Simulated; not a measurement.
# GaHClO: geometry relaxation

The run: geometry relaxation of GaHClO, multiplicity 2. Method and program: PBE0/def2-SVP, UKS.

Figures and captions count atoms from 1; the log counts them from 0 in places.

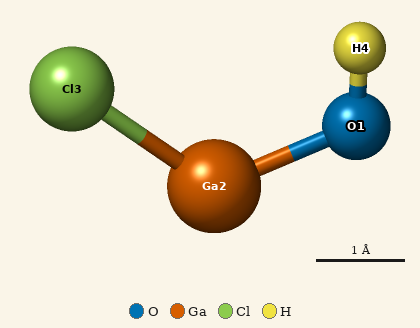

Figure 1. The structure as given in the input (ball-and-stick view, seen at a tilt; atoms are numbered from 1 in the order of the input). Sticks mark near contacts. Bond lengths as drawn: Cl–Ga 2.12 Å, Ga–O 1.76 Å and H–O 0.96 Å.

## Input file
```yaml
crystal:
  periodic: [false, false, false]
  atoms:
    - {symbol: O, position_ang: [0.254500, 1.354600, 0.245900]}
    - {symbol: Ga, position_ang: [0.118500, -0.394500, 0.056800]}
    - {symbol: Cl, position_ang: [-1.407900, -1.236300, -1.155800]}
    - {symbol: H, position_ang: [-0.415200, 1.837400, -0.246000]}
basis:
  gaussian: {orbitals: def2-SVP}
magnetization: {spin_polarized: true, initial_magnetization: 1}
hamiltonian: {xc: {name: PBE0}}
relax: {}
```

Command:
```bash
dft run molecule.yaml --threads 1 --pin off --max-ram 3480MiB --events-out events.jsonl --progress --plain --runs-dir runs
```

## What the program printed
```
The last accepted step is kept in runs//last_step.txt (removed where the run ends without a failure and the disk answers)
Functional definition: PBE0
  name "PBE0"
  parameter a = 0.25
  parameter kappa = 0.804
  parameter beta = 0.06672455060314922
  exchange = (1 - a)*pbe_x(kappa = kappa, mu = beta*pi^2/3) + a*exact_x
  correlation = pbe_c(beta = beta)
700 factors; integrals over basis functions are off by at most 2.3e-4 eV
mean field evaluation 1: about -66934.3967 eV, gradient 3.8e1 eV
mean field evaluation 2: about -66896.6587 eV, gradient 9.7e1 eV
mean field evaluation 4: about -66939.6627 eV, gradient 6.1e0 eV
mean field evaluation 8: about -66939.8152 eV, gradient 9.7e-2 eV
mean field evaluation 16: about -66939.8153 eV, gradient 1.8e-5 eV
mean field -66939.81531218 eV, -2459.9928392861 hartree, gradient 1.8e-5 eV, S^2 0.752359; 0 other end points of the search recorded, 0 dependent functions left out
the calculation of the forces begins
reference -66939.81533591 eV, -2459.9928401582 hartree; 29, 28 occupied and 40, 41 virtual orbitals, 700 factors
relax step   1: F+E_penalty+E_count = -66939.81531218 eV  Δ(F+E_penalty+E_count) = +0.000e0 eV  max|allowed force component| = 7.006e-1 eV/Å  Δτ_max = 0.0000 Å  (27 SCF iters, accepted)
these checks for a lower state are left out or cut short: starts, cluster_reference, orbital_swaps, neighbouring_geometries, increment
700 factors; integrals over basis functions are off by at most 2.4e-4 eV
mean field -66939.85059460 eV, -2459.9941358911 hartree, gradient 7.7e-5 eV, S^2 0.752537; 0 other end points of the search recorded, 0 dependent functions left out
the calculation of the forces begins
reference -66939.85061818 eV, -2459.9941367577 hartree; 29, 28 occupied and 40, 41 virtual orbitals, 700 factors
relax step   2: F+E_penalty+E_count = -66939.85059460 eV  Δ(F+E_penalty+E_count) = -3.528e-2 eV  max|allowed force component| = 2.456e-1 eV/Å  Δτ_max = 0.0372 Å  (30 SCF iters, accepted)
these checks for a lower state are left out or cut short: starts, cluster_reference, orbital_swaps, neighbouring_geometries, increment
700 factors; integrals over basis functions are off by at most 2.4e-4 eV
mean field -66939.85317806 eV, -2459.9942308314 hartree, gradient 6.7e-5 eV, S^2 0.752609; 0 other end points of the search recorded, 0 dependent functions left out
the calculation of the forces begins
reference -66939.85320161 eV, -2459.9942316970 hartree; 29, 28 occupied and 40, 41 virtual orbitals, 700 factors
relax step   3: F+E_penalty+E_count = -66939.85317806 eV  Δ(F+E_penalty+E_count) = -2.583e-3 eV  max|allowed force component| = 6.682e-2 eV/Å  Δτ_max = 0.0078 Å  (30 SCF iters, accepted)
these checks for a lower state are left out or cut short: starts, cluster_reference, orbital_swaps, neighbouring_geometries, increment
700 factors; integrals over basis functions are off by at most 2.4e-4 eV
mean field evaluation 32: about -66939.8533 eV, gradient 1.5e-5 eV
mean field -66939.85332252 eV, -2459.9942361403 hartree, gradient 1.5e-5 eV, S^2 0.752623; 0 other end points of the search recorded, 0 dependent functions left out
the calculation of the forces begins
reference -66939.85334607 eV, -2459.9942370058 hartree; 29, 28 occupied and 40, 41 virtual orbitals, 700 factors
relax step   4: F+E_penalty+E_count = -66939.85332252 eV  Δ(F+E_penalty+E_count) = -1.445e-4 eV  max|allowed force component| = 1.799e-2 eV/Å  Δτ_max = 0.0026 Å  (28 SCF iters, accepted)
these checks for a lower state are left out or cut short: starts, cluster_reference, orbital_swaps, neighbouring_geometries, increment
700 factors; integrals over basis functions are off by at most 2.4e-4 eV
mean field -66939.85338990 eV, -2459.9942386164 hartree, gradient 2.6e-5 eV, S^2 0.752628; 0 other end points of the search recorded, 0 dependent functions left out
the calculation of the forces begins
reference -66939.85341344 eV, -2459.9942394817 hartree; 29, 28 occupied and 40, 41 virtual orbitals, 700 factors
relax step   5: F+E_penalty+E_count = -66939.85338990 eV  Δ(F+E_penalty+E_count) = -6.738e-5 eV  max|allowed force component| = 8.360e-3 eV/Å  Δτ_max = 0.0032 Å  (26 SCF iters, accepted)
```

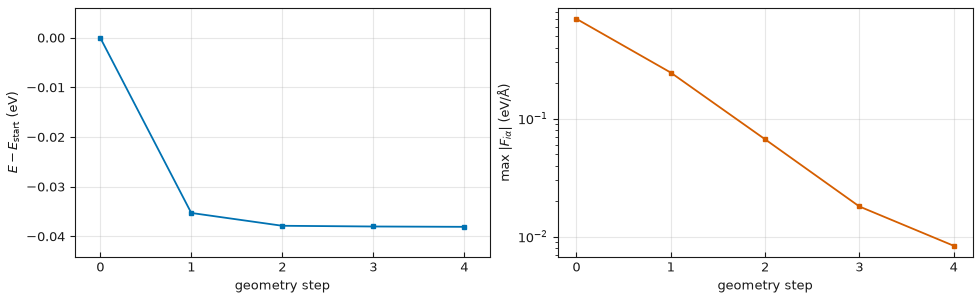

Figure 2. Progress of the relaxation, step by step (the first geometry is step 0 here and step 1 in the log).

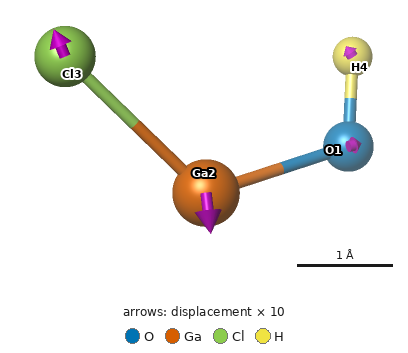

Figure 3. The starting structure with the displacements as pink arrows, magnified 10 times (ball-and-stick view, seen at a tilt). The two geometries are laid on each other by the best rigid fit. The atom that moves furthest after the best rigid fit is Ga2 (0.044 Å). By element the largest moves are Ga 0.044 Å, Cl 0.031 Å, O 0.016 Å, H 0.013 Å. Distances before and after: Ga2–Cl3 2.123 → 2.184 Å, O1–Ga2 1.765 → 1.791 Å, O1–H4 0.961 → 0.966 Å. Among the angles that change: O1–Ga2–Cl3 120.6° → 118.2°. Over 4 geometry steps the energy falls by 0.038 eV. The largest force component goes from 0.7 to 0.0084 eV/Å. (Atoms are counted from 1 in the order of the input.)

```
700 factors; integrals over basis functions are off by at most 2.4e-4 eV
mean field -66939.85338989 eV, -2459.9942386164 hartree, gradient 2.6e-5 eV, S^2 0.752628; 1 other end points of the search recorded, 0 dependent functions left out
the calculation of the forces begins
reference -66939.85341344 eV, -2459.9942394817 hartree; 29, 28 occupied and 40, 41 virtual orbitals, 700 factors
Total energy: -66939.85341344 eV, -2459.9942394817 hartree
Atom 0 at     0.256580     1.370526     0.247884 Å, force     0.006256    -0.002386     0.004681 eV/Å
Atom 1 at     0.151513    -0.409393     0.081679 Å, force    -0.006514     0.005967    -0.004710 eV/Å
Atom 2 at    -1.432283    -1.235301    -1.174593 Å, force     0.004789     0.004778     0.003905 eV/Å
Atom 3 at    -0.425909     1.835368    -0.254070 Å, force    -0.004532    -0.008360    -0.003876 eV/Å
Dipole moment:     0.067916     0.041180     0.054139 e Å
```

## Trajectory as extended XYZ (Å, eV, eV/Å), 5 frames, from step=1 to step=5
```
4
Properties=species:S:1:pos:R:3:forces:R:3 step=1 energy=-66939.81531
O     0.2545    1.3546    0.2459    0.1457   0.4982   0.1357
Ga    0.1185   -0.3945    0.0568    0.7006  -0.3874   0.5195
Cl   -1.4079   -1.2363   -1.1558   -0.6727  -0.3088  -0.5315
H    -0.4152    1.8374   -0.2460   -0.1736   0.1980  -0.1237
4
Properties=species:S:1:pos:R:3:forces:R:3 step=2 energy=-66939.85059
O     0.2532    1.3620    0.2448    0.0600   0.2456   0.0579
Ga    0.1468   -0.4057    0.0783    0.1138  -0.2078   0.0774
Cl   -1.4259   -1.2312   -1.1695   -0.1286  -0.0630  -0.1018
H    -0.4242    1.8361   -0.2527   -0.0453   0.0252  -0.0336
4
Properties=species:S:1:pos:R:3:forces:R:3 step=3 energy=-66939.85318
O     0.2546    1.3673    0.2461    0.0251   0.0668   0.0226
Ga    0.1517   -0.4097    0.0818   -0.0074  -0.0421  -0.0077
Cl   -1.4312   -1.2350   -1.1738   -0.0073  -0.0060  -0.0059
H    -0.4251    1.8385   -0.2533   -0.0105  -0.0187  -0.0090
4
Properties=species:S:1:pos:R:3:forces:R:3 step=4 energy=-66939.85332
O     0.2558    1.3694    0.2472    0.0143   0.0180   0.0118
Ga    0.1512   -0.4096    0.0814   -0.0100  -0.0059  -0.0080
Cl   -1.4321   -1.2368   -1.1745    0.0033   0.0032   0.0027
H    -0.4249    1.8383   -0.2532   -0.0076  -0.0152  -0.0066
4
Properties=species:S:1:pos:R:3:forces:R:3 step=5 energy=-66939.85339
O     0.2566    1.3705    0.2479    0.0063  -0.0024   0.0047
Ga    0.1515   -0.4094    0.0817   -0.0065   0.0060  -0.0047
Cl   -1.4323   -1.2353   -1.1746    0.0048   0.0048   0.0039
H    -0.4259    1.8354   -0.2541   -0.0045  -0.0084  -0.0039
```

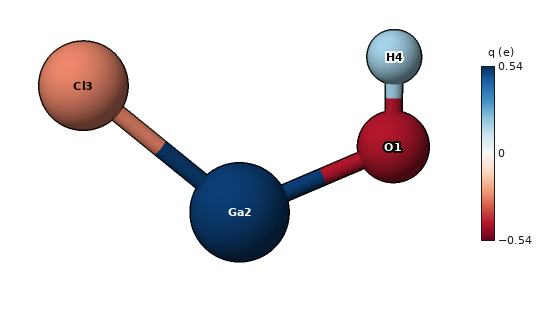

Figure 4. Mulliken charges, as the colour of each atom (ball-and-stick view, seen on its broad side; atoms are numbered from 1 in the order of the input). By element: O −0.44, Ga +0.51, Cl −0.27 and H +0.19 e.

## Key numbers

- outcome: converged
- total energy: −2459.994239 hartree
- basis functions: 69
- largest force: 0.010 eV/Å
- ⟨S²⟩: 0.753
- SCF solution under orbital rotations: stable
- dipole moment: 0.46 D
- hardware: 1 thread of Arm Neoverse N1, 24 GiB of memory available, shared host
- wall time: 34 s
- peak memory: 0.18 GiB
